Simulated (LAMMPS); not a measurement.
# Quenching a melt: 48SiO₂–36B₂O₃–8MgO–8CaO (mol %) glass

89 atoms are held at 3000 K as a melt and then, over the shaded 54 ps, cooled to 300 K at 50 K/ps at fixed volume, with Guillot and Sator's pair potential (2007) with the boron terms of Wang and co-workers (2018) in LAMMPS; after 10 ps more at zero pressure the cell has 2.41 g/cm³. Dots are single snapshots, and so few atoms make the temperature jump about.

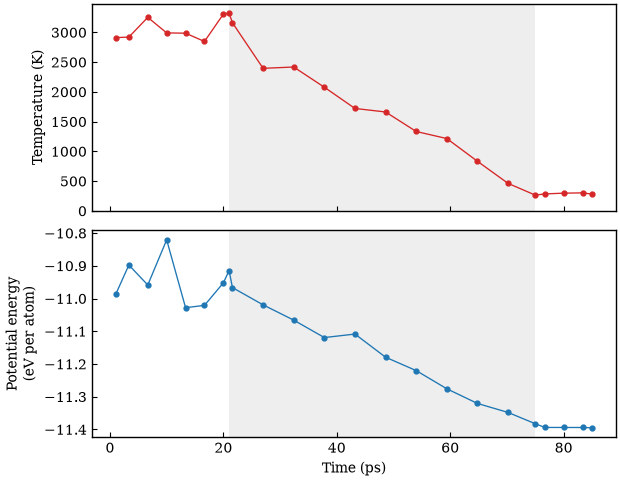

From the melt to the end the potential energy falls by 0.45 eV per atom. Atoms that swing about fixed places lose 3/2 k_B of it for each kelvin, 0.36 eV from the mean 3118 K of the melt to 295 K; the other 0.09 eV goes with the change of structure, and with the wider swings of a melt. 50 K/ps is 5 × 10¹³ K/s, far faster than bulk samples can be quenched.

Unless a measurement is named, the values are calculated.

Run time: 40 s on 1 thread of Arm Neoverse V1, shared host (LAMMPS, preparing the cell, Ca2Mg2Si12B18O55, 89 atoms).
